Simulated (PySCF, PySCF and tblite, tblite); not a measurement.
# C₆H₉NO: conformers and averaged spectra

Aim: find the conformers of C₆H₉NO (`N#C[C@H]1CCCCO1`), weigh them, and average their properties.

Computed with tblite 0.8.0 (tight binding) and PySCF 2.14.0 (DFT, with response routines of our own); each step states its level. Atoms count from 0 throughout.

## 1. The molecule as given

17 atoms, charge 0, multiplicity 1; geometry from: MMFF94s geometry.

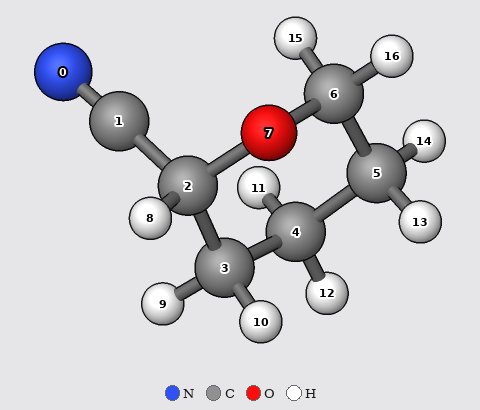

The starting geometry (nitrogen blue, carbon grey, oxygen red, hydrogen white), atoms numbered.

## 2. GFN2-xTB relaxation, conformer 1

What the job is given:

```
{"job": {"xc": "GFN2-xTB", "basis": "xTB", "kind": "relax"}, "charge": 0, "multiplicity": 1}
N      0.665700    -0.591500     3.087700
C      0.940400    -0.291400     1.992200
C      1.307200     0.050100     0.611300
C      0.820000    -0.996700    -0.400200
C     -0.688000    -0.939600    -0.616100
C     -1.119100     0.487600    -0.948200
C     -0.588900     1.460400     0.100000
O      0.836300     1.366100     0.233300
H      2.397100     0.096900     0.552600
H      1.103500    -2.013200    -0.065500
H      1.312000    -0.820300    -1.356000
H     -1.220200    -1.290600     0.272500
H     -0.973800    -1.606300    -1.433500
H     -0.701200     0.763000    -1.928200
H     -2.208400     0.561500    -1.010300
H     -1.066300     1.288300     1.089100
H     -0.823100     2.487800    -0.190500
```

Run with:

```sh
> OMP_NUM_THREADS=1 python ens_run.py task.json out
```

The driver reads the study from task.json and runs its stages one after another.

What it wrote:

```text
step      E/eV     max force
  0    -663.59887    3.122
  1    -663.42456    9.661
  2    -663.66892    0.745
  3    -663.67894    0.386
  4    -663.69972    0.451
  5    -663.70359    0.284
  6    -663.70688    0.144
  7    -663.70842    0.185
  8    -663.71036    0.169
  9    -663.71149    0.122
 10    -663.71256    0.106
 11    -663.71371    0.168
 12    -663.71527    0.168
 13    -663.71699    0.121
 14    -663.71864    0.093
 15    -663.72011    0.128
 16    -663.72145    0.127
 17    -663.72252    0.087
 18    -663.72331    0.069
 19    -663.72389    0.062
 20    -663.72435    0.058
 21    -663.72468    0.039
 22    -663.72468    0.039
 23    -663.72480    0.064
 24    -663.72485    0.165
 25    -663.72505    0.027
 26    -663.72512    0.036
 27    -663.72530    0.061
 28    -663.72540    0.042
 29    -663.72553    0.027
 30    -663.72565    0.046
 31    -663.72578    0.051
 32    -663.72589    0.032
 33    -663.72600    0.025
 34    -663.72612    0.038
 35    -663.72623    0.047
 36    -663.72634    0.035
 37    -663.72644    0.025
 38    -663.72654    0.029
 39    -663.72663    0.036
 40    -663.72671    0.029
 41    -663.72680    0.023
 42    -663.72688    0.028
 43    -663.72696    0.033
 44    -663.72703    0.024
 45    -663.72709    0.016
 46    -663.72713    0.013
 47    -663.72716    0.016
 48    -663.72718    0.011
 49    -663.72720    0.010
 50    -663.72722    0.011
 51    -663.72723    0.012
 52    -663.72724    0.008
 53    -663.72724    0.006
 54    -663.72725    0.008
 55    -663.72725    0.009
 56    -663.72726    0.007
 57    -663.72726    0.006
 58    -663.72727    0.008
 59    -663.72727    0.010
 60    -663.72727    0.006
 61    -663.72728    0.003
```

Relaxing gained 0.128 eV and moved the atoms by 0.08 Å on average (rms).

GFN2-xTB relaxation, conformer 2:

What the job is given:

```
{"job": {"xc": "GFN2-xTB", "basis": "xTB", "kind": "relax"}, "charge": 0, "multiplicity": 1}
N      3.774400     0.069800     0.717800
C      2.656400     0.194000     0.367700
C      1.275300     0.309800    -0.089900
C      0.602900    -1.058700    -0.171800
C     -0.858600    -0.947600    -0.579000
C     -1.591200     0.072200     0.279500
C     -0.814900     1.387900     0.330300
O      0.525800     1.173100     0.792200
H      1.283300     0.770300    -1.088700
H      0.635200    -1.546300     0.829000
H      1.138500    -1.723800    -0.859900
H     -1.354800    -1.924600    -0.515800
H     -0.912700    -0.631000    -1.626300
H     -2.595800     0.239600    -0.098800
H     -1.676700    -0.323900     1.299700
H     -1.301600     2.073600     1.047600
H     -0.792500     1.877600    -0.643400
```

What it wrote:

```text
step      E/eV     max force
  0    -663.50869    4.238
  1    -663.11591   14.579
  2    -663.61762    1.355
  3    -663.63099    0.630
  4    -663.65063    0.982
  5    -663.65825    0.744
  6    -663.66301    0.167
  7    -663.66444    0.129
  8    -663.66619    0.280
  9    -663.66716    0.205
 10    -663.66786    0.060
 11    -663.66842    0.117
 12    -663.66909    0.198
 13    -663.66969    0.160
 14    -663.67009    0.059
 15    -663.67037    0.053
 16    -663.67062    0.107
 17    -663.67087    0.099
 18    -663.67113    0.046
 19    -663.67139    0.051
 20    -663.67165    0.099
 21    -663.67191    0.099
 22    -663.67214    0.057
 23    -663.67232    0.034
 24    -663.67232    0.034
 25    -663.67240    0.053
 26    -663.67252    0.081
 27    -663.67262    0.023
 28    -663.67267    0.031
 29    -663.67278    0.046
 30    -663.67283    0.026
 31    -663.67286    0.016
 32    -663.67290    0.027
 33    -663.67294    0.035
 34    -663.67297    0.026
 35    -663.67299    0.013
 36    -663.67301    0.018
 37    -663.67304    0.028
 38    -663.67306    0.022
 39    -663.67307    0.011
 40    -663.67309    0.011
 41    -663.67310    0.025
 42    -663.67313    0.030
 43    -663.67315    0.022
 44    -663.67316    0.009
 45    -663.67318    0.017
 46    -663.67319    0.022
 47    -663.67320    0.016
 48    -663.67320    0.006
 49    -663.67320    0.004
 50    -663.67320    0.005
 51    -663.67321    0.003
```

Gain 0.165 eV; displacement 0.05 Å root mean square.

## 3. DFT optimisation, start 1: PBE0-D3(BJ)/def2-SVP

What the job is given:

```
{"job": {"kind": "geom", "xc": "PBE0", "basis": "def2-SVP", "d3": "d3bj", "grid": 1, "maxiter": 40}, "charge": 0, "multiplicity": 1}
N      0.498937    -0.605769     2.958127
C      0.858960    -0.308892     1.914590
C      1.294639     0.069185     0.576221
C      0.833760    -0.998213    -0.433696
C     -0.686482    -0.946778    -0.572318
C     -1.104881     0.476197    -0.937494
C     -0.560908     1.446165     0.110307
O      0.846796     1.362961     0.224247
H      2.390915     0.137527     0.589049
H      1.163801    -1.983271    -0.099763
H      1.299836    -0.779458    -1.396753
H     -1.149699    -1.233045     0.375738
H     -1.016302    -1.650610    -1.338302
H     -0.695180     0.738907    -1.915210
H     -2.190699     0.561528    -0.981017
H     -1.029619     1.242976     1.084782
H     -0.760871     2.482621    -0.168418
```

What it wrote:

```text
step      E/eV     max force
  0     -9886.71965   1.8654
  1     -9886.77128   0.1579
  2     -9886.77255   0.0173
```

It took 44 s on 1 thread of Intel Xeon Platinum 8259CL at 2.50GHz, shared host; peak memory 0.66 GiB.

Gain 0.053 eV; displacement 0.04 Å root mean square.

## 4. DFT optimisation, start 2: PBE0-D3(BJ)/def2-SVP

What the job is given:

```
{"job": {"kind": "geom", "xc": "PBE0", "basis": "def2-SVP", "d3": "d3bj", "grid": 1, "maxiter": 40}, "charge": 0, "multiplicity": 1}
N      3.686266     0.078084     0.732425
C      2.608112     0.202332     0.376798
C      1.241206     0.314428    -0.097263
C      0.592090    -1.080712    -0.148599
C     -0.857021    -0.936698    -0.608381
C     -1.575055     0.055638     0.304530
C     -0.797764     1.371555     0.333658
O      0.533619     1.189186     0.758668
H      1.272353     0.738786    -1.120434
H      0.622471    -1.514939     0.853062
H      1.159110    -1.722893    -0.824278
H     -1.354569    -1.907323    -0.584184
H     -0.879797    -0.570566    -1.638596
H     -2.590712     0.240641    -0.045912
H     -1.624772    -0.349328     1.316994
H     -1.232937     2.071581     1.049246
H     -0.809599     1.832259    -0.667643
```

What it wrote:

```text
step      E/eV     max force
  0     -9886.65835   1.8980
  1     -9886.70517   0.1807
  2     -9886.70672   0.0337
  3     -9886.70674   0.0147
```

It took 57 s on 1 thread of Intel Xeon Platinum 8259CL at 2.50GHz, shared host; peak memory 0.63 GiB.

The energy fell by 0.048 eV, and the atoms moved 0.03 Å (root mean square).

## 5. Shieldings, conformer 1: PBE0/pcSseg-1

What the job is given:

```
{"job": {"xc": "PBE0", "basis": "pcSseg-1", "kind": "nmr", "pop": true}, "charge": 0, "multiplicity": 1}
N      0.521691    -0.572143     3.013753
C      0.870444    -0.290720     1.946997
C      1.293298     0.063693     0.571795
C      0.830347    -1.003371    -0.425436
C     -0.682190    -0.947391    -0.600498
C     -1.114227     0.478667    -0.926030
C     -0.558739     1.447338     0.103650
O      0.848125     1.341408     0.217249
H      2.393441     0.116178     0.583678
H      1.167605    -1.997426    -0.093104
H      1.332015    -0.785409    -1.382323
H     -1.171382    -1.279833     0.331936
H     -1.001569    -1.646323    -1.388736
H     -0.737722     0.763567    -1.923373
H     -2.212273     0.563569    -0.957570
H     -1.028738     1.267990     1.091347
H     -0.757125     2.492239    -0.173245
```

What it wrote:

```text
coarse grid: 14248 points
cycle   1  E = -363.3898709562  dE =  1.093e+00  |g| = 6.642e-01  |ddm| = 3.670e+00
cycle   2  E = -363.1992459727  dE =  1.906e-01  |g| = 1.184e+00  |ddm| = 1.443e+00
cycle   3  E = -363.4719113575  dE = -2.727e-01  |g| = 2.170e-01  |ddm| = 9.605e-01
cycle   4  E = -363.4808711878  dE = -8.960e-03  |g| = 8.088e-02  |ddm| = 1.863e-01
cycle   5  E = -363.4821183596  dE = -1.247e-03  |g| = 1.833e-02  |ddm| = 6.745e-02
cycle   6  E = -363.4821840846  dE = -6.573e-05  |g| = 5.604e-03  |ddm| = 1.921e-02
cycle   7  E = -363.4821908082  dE = -6.724e-06  |g| = 8.130e-04  |ddm| = 5.254e-03
final grid: 137800 points
cycle   8  E = -363.5411331323  dE = -3.808e-05  |g| = 1.192e-02  |ddm| = 3.077e-02
cycle   9  E = -363.5411038998  dE =  2.923e-05  |g| = 1.740e-02  |ddm| = 2.075e-02
cycle  10  E = -363.5411615926  dE = -5.769e-05  |g| = 1.308e-03  |ddm| = 1.292e-02
cycle  11  E = -363.5411619443  dE = -3.518e-07  |g| = 3.513e-04  |ddm| = 1.446e-03
cycle  12  E = -363.5411619614  dE = -1.710e-08  |g| = 2.123e-04  |ddm| = 4.024e-04
cycle  13  E = -363.5411619700  dE = -8.546e-09  |g| = 6.467e-05  |ddm| = 1.638e-04
cycle  14  E = -363.5411619709  dE = -8.977e-10  |g| = 8.022e-06  |ddm| = 4.694e-05
converged SCF energy = -363.5411619709

GIAO shielding tensors (ppm)
atom      isotropic    diamagn.    paramagn.     s11        s22        s33       span
  0 N      -49.146     338.984    -388.130   -227.563   -199.665    279.789    507.352
  1 C       61.551     262.164    -200.613    -58.803    -48.970    292.426    351.230
  2 C      119.990     244.941    -124.951     99.029    110.677    150.263     51.234
  3 C      152.920     247.971     -95.051    140.128    154.780    163.852     23.724
  4 C      163.151     247.053     -83.902    155.908    164.947    168.597     12.689
  5 C      157.164     248.209     -91.045    149.627    156.788    165.078     15.451
  6 C      119.569     244.777    -125.208     97.494    106.233    154.980     57.486
  7 O      284.059     395.615    -111.555    230.506    288.681    332.992    102.486
  8 H       26.908      27.529      -0.621     23.775     24.973     31.977      8.202
  9 H       29.820      29.718       0.102     26.242     27.244     35.975      9.733
 10 H       29.565      30.253      -0.688     25.867     27.465     35.362      9.495
 11 H       29.442      30.895      -1.453     26.280     27.876     34.170      7.890
 12 H       29.716      29.491       0.225     24.927     27.202     37.020     12.093
 13 H       29.742      29.941      -0.199     25.922     27.645     35.659      9.737
 14 H       29.996      29.469       0.526     25.994     27.168     36.825     10.831
 15 H       27.462      30.193      -2.732     23.752     26.970     31.664      7.912
 16 H       27.568      28.450      -0.882     22.942     26.447     33.316     10.374
```

Run time: 47 s. Hardware: 1 thread of Intel Xeon Platinum 8259CL at 2.50GHz, shared host; peak memory 1.1 GiB.

This run: HOMO -8.03 eV, LUMO 0.43 eV; dipole 3.68 D.

The fields below are evaluated on a grid from the run's orbitals.

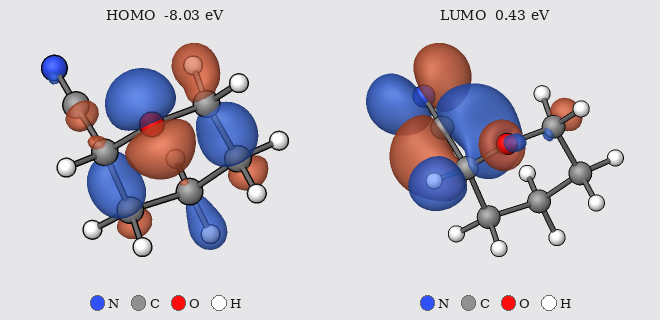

PBE0/pcSseg-1 orbitals near the gap, drawn at the value that encloses 70 % of each; the two colours are the two signs.

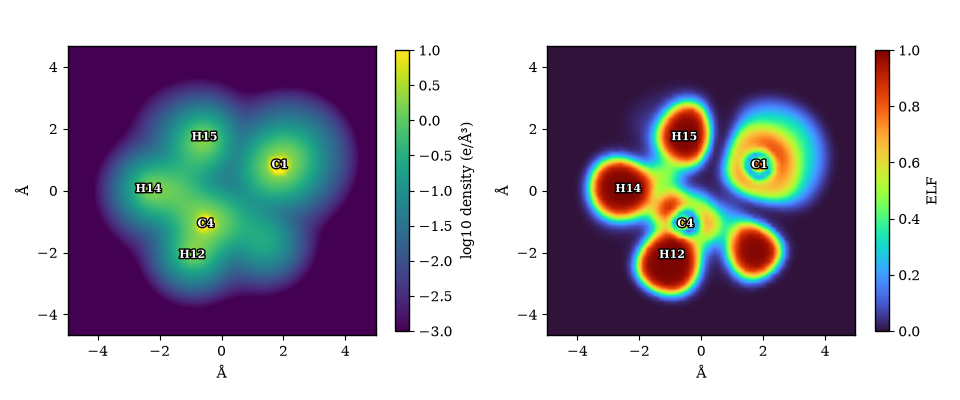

Density (left) and ELF (right) in a plane through or near 5 of the atoms.

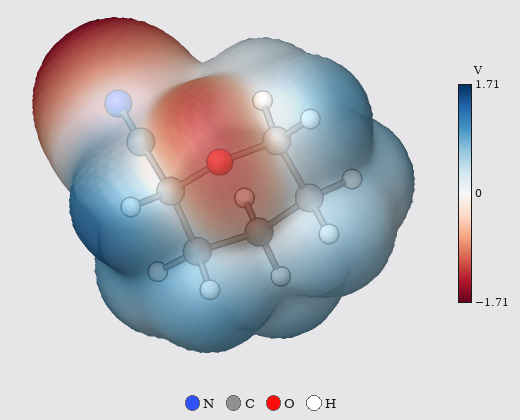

The potential that a unit positive charge feels on the 0.002 e/bohr³ surface, from -1.71 V near N0 to 1.17 V near H8.

## 6. Single-point energy, conformer 1: PBE0/def2-TZVP

The job, as its differences from that of step 5:

```diff
@@ -1,2 +1,2 @@
-{"job": {"xc": "PBE0", "basis": "pcSseg-1", "kind": "nmr", "pop": true}, "charge": 0, "multiplicity": 1}
+{"job": {"xc": "PBE0", "basis": "def2-TZVP", "kind": "sp"}, "charge": 0, "multiplicity": 1}
 N      0.521691    -0.572143     3.013753
```

What it wrote:

```text
coarse grid: 14248 points
cycle   1  E = -363.6337514886  dE =  1.081e+00  |g| = 6.860e-01  |ddm| = 3.119e+00
cycle   2  E = -363.4323939015  dE =  2.014e-01  |g| = 1.223e+00  |ddm| = 1.852e+00
cycle   3  E = -363.7197880404  dE = -2.874e-01  |g| = 2.222e-01  |ddm| = 1.310e+00
cycle   4  E = -363.7287677850  dE = -8.980e-03  |g| = 9.274e-02  |ddm| = 2.192e-01
cycle   5  E = -363.7304058480  dE = -1.638e-03  |g| = 2.240e-02  |ddm| = 9.836e-02
cycle   6  E = -363.7305036248  dE = -9.778e-05  |g| = 6.165e-03  |ddm| = 2.246e-02
cycle   7  E = -363.7305116284  dE = -8.004e-06  |g| = 9.942e-04  |ddm| = 5.403e-03
final grid: 137800 points
cycle   8  E = -363.7158254316  dE = -8.798e-05  |g| = 1.191e-02  |ddm| = 1.592e-01
cycle   9  E = -363.7157966150  dE =  2.882e-05  |g| = 1.723e-02  |ddm| = 2.260e-02
cycle  10  E = -363.7158529853  dE = -5.637e-05  |g| = 1.509e-03  |ddm| = 1.146e-02
cycle  11  E = -363.7158533925  dE = -4.072e-07  |g| = 5.615e-04  |ddm| = 1.863e-03
cycle  12  E = -363.7158534457  dE = -5.326e-08  |g| = 2.918e-04  |ddm| = 7.385e-04
cycle  13  E = -363.7158534614  dE = -1.568e-08  |g| = 9.518e-05  |ddm| = 3.109e-04
cycle  14  E = -363.7158534633  dE = -1.907e-09  |g| = 9.533e-06  |ddm| = 7.951e-05
cycle  15  E = -363.7158534633  dE = -2.001e-11  |g| = 2.696e-06  |ddm| = 1.449e-05
converged SCF energy = -363.7158534633
```

Wall time 42 s (1 thread of Intel Xeon Platinum 8259CL at 2.50GHz, shared host); peak memory 1.1 GiB.

In short: HOMO -8.02 eV, LUMO 0.36 eV; dipole 3.75 D.

## 7. Shieldings, conformer 2: PBE0/pcSseg-1

What the job is given:

```
{"job": {"xc": "PBE0", "basis": "pcSseg-1", "kind": "nmr", "pop": false}, "charge": 0, "multiplicity": 1}
N      3.721770     0.132734     0.741339
C      2.625206     0.220725     0.385376
C      1.238434     0.296642    -0.087142
C      0.590748    -1.088434    -0.163405
C     -0.864869    -0.944438    -0.593485
C     -1.579469     0.070333     0.292647
C     -0.792650     1.369003     0.342548
O      0.535024     1.157007     0.767253
H      1.272445     0.727966    -1.112173
H      0.652925    -1.549396     0.835644
H      1.159079    -1.725899    -0.857979
H     -1.369975    -1.921932    -0.561905
H     -0.902779    -0.605751    -1.644596
H     -2.600380     0.267181    -0.071221
H     -1.670040    -0.327295     1.317529
H     -1.229381     2.081116     1.056763
H     -0.793089     1.852468    -0.657101
```

What it wrote:

```text
coarse grid: 14248 points
cycle   1  E = -363.3878054844  dE =  1.108e+00  |g| = 6.648e-01  |ddm| = 3.701e+00
cycle   2  E = -363.1979950841  dE =  1.898e-01  |g| = 1.181e+00  |ddm| = 1.501e+00
cycle   3  E = -363.4707477815  dE = -2.728e-01  |g| = 2.176e-01  |ddm| = 1.019e+00
cycle   4  E = -363.4796805565  dE = -8.933e-03  |g| = 8.183e-02  |ddm| = 1.950e-01
cycle   5  E = -363.4809570991  dE = -1.277e-03  |g| = 1.817e-02  |ddm| = 7.116e-02
cycle   6  E = -363.4810219921  dE = -6.489e-05  |g| = 5.272e-03  |ddm| = 1.803e-02
cycle   7  E = -363.4810279816  dE = -5.989e-06  |g| = 8.122e-04  |ddm| = 5.003e-03
final grid: 137800 points
cycle   8  E = -363.5389231599  dE = -3.339e-05  |g| = 1.164e-02  |ddm| = 3.237e-02
cycle   9  E = -363.5388957411  dE =  2.742e-05  |g| = 1.693e-02  |ddm| = 1.948e-02
cycle  10  E = -363.5389500145  dE = -5.427e-05  |g| = 1.270e-03  |ddm| = 1.210e-02
cycle  11  E = -363.5389503477  dE = -3.332e-07  |g| = 3.932e-04  |ddm| = 1.397e-03
cycle  12  E = -363.5389503700  dE = -2.237e-08  |g| = 2.333e-04  |ddm| = 4.445e-04
cycle  13  E = -363.5389503808  dE = -1.077e-08  |g| = 5.367e-05  |ddm| = 1.817e-04
cycle  14  E = -363.5389503814  dE = -6.170e-10  |g| = 8.598e-06  |ddm| = 4.729e-05
converged SCF energy = -363.5389503814

GIAO shielding tensors (ppm)
atom      isotropic    diamagn.    paramagn.     s11        s22        s33       span
  0 N      -42.659     339.253    -381.912   -212.195   -195.310    279.529    491.724
  1 C       61.040     258.585    -197.545    -59.434    -53.206    295.759    355.193
  2 C      118.289     243.117    -124.829     99.017    106.552    149.297     50.281
  3 C      152.004     247.994     -95.991    142.730    152.777    160.503     17.773
  4 C      159.449     246.161     -86.712    154.951    159.083    164.314      9.362
  5 C      157.541     247.964     -90.423    148.831    157.461    166.331     17.500
  6 C      114.976     243.523    -128.547     90.859    100.680    153.390     62.531
  7 O      277.791     395.110    -117.318    239.871    272.904    320.600     80.729
  8 H       27.614      28.443      -0.829     25.293     25.877     31.673      6.380
  9 H       29.631      30.309      -0.678     26.073     28.609     34.211      8.138
 10 H       29.800      29.735       0.065     25.517     28.290     35.591     10.074
 11 H       29.514      29.113       0.401     24.813     27.094     36.634     11.822
 12 H       29.985      30.094      -0.109     26.365     28.025     35.565      9.201
 13 H       30.121      28.895       1.226     25.925     27.350     37.087     11.162
 14 H       29.737      29.769      -0.032     26.308     27.497     35.405      9.096
 15 H       27.313      27.860      -0.546     22.670     26.377     32.893     10.223
 16 H       28.082      29.011      -0.928     23.212     27.543     33.492     10.280
```

Wall time 31 s (1 thread of Intel Xeon Platinum 8259CL at 2.50GHz, shared host); peak memory 1.1 GiB.

This run: HOMO -7.95 eV, LUMO 0.41 eV; dipole 5.20 D.

## 8. Single-point energy, conformer 2: PBE0/def2-TZVP

The job, as its differences from that of step 7:

```diff
@@ -1,2 +1,2 @@
-{"job": {"xc": "PBE0", "basis": "pcSseg-1", "kind": "nmr", "pop": false}, "charge": 0, "multiplicity": 1}
+{"job": {"xc": "PBE0", "basis": "def2-TZVP", "kind": "sp"}, "charge": 0, "multiplicity": 1}
 N      3.721770     0.132734     0.741339
```

What it wrote:

```text
coarse grid: 14248 points
cycle   1  E = -363.6323073129  dE =  1.095e+00  |g| = 6.864e-01  |ddm| = 3.106e+00
cycle   2  E = -363.4299203286  dE =  2.024e-01  |g| = 1.223e+00  |ddm| = 2.063e+00
cycle   3  E = -363.7194256343  dE = -2.895e-01  |g| = 2.202e-01  |ddm| = 1.492e+00
cycle   4  E = -363.7280922324  dE = -8.667e-03  |g| = 9.465e-02  |ddm| = 2.265e-01
cycle   5  E = -363.7298005284  dE = -1.708e-03  |g| = 2.238e-02  |ddm| = 1.049e-01
cycle   6  E = -363.7298983257  dE = -9.780e-05  |g| = 5.744e-03  |ddm| = 2.392e-02
cycle   7  E = -363.7299053182  dE = -6.992e-06  |g| = 1.009e-03  |ddm| = 5.268e-03
final grid: 137800 points
cycle   8  E = -363.7145064541  dE = -8.235e-05  |g| = 1.168e-02  |ddm| = 1.115e-01
cycle   9  E = -363.7144786307  dE =  2.782e-05  |g| = 1.693e-02  |ddm| = 2.003e-02
cycle  10  E = -363.7145327810  dE = -5.415e-05  |g| = 1.428e-03  |ddm| = 1.217e-02
cycle  11  E = -363.7145331550  dE = -3.739e-07  |g| = 5.287e-04  |ddm| = 1.857e-03
cycle  12  E = -363.7145331993  dE = -4.437e-08  |g| = 2.990e-04  |ddm| = 7.335e-04
cycle  13  E = -363.7145332165  dE = -1.719e-08  |g| = 8.407e-05  |ddm| = 3.286e-04
cycle  14  E = -363.7145332180  dE = -1.474e-09  |g| = 1.072e-05  |ddm| = 6.902e-05
cycle  15  E = -363.7145332180  dE = -2.501e-11  |g| = 2.097e-06  |ddm| = 1.622e-05
converged SCF energy = -363.7145332180
```

It took 39 s on 1 thread of Intel Xeon Platinum 8259CL at 2.50GHz, shared host; peak memory 1.1 GiB.

This run: HOMO -7.94 eV, LUMO 0.33 eV; dipole 5.22 D.

[end of part 1 of 2]
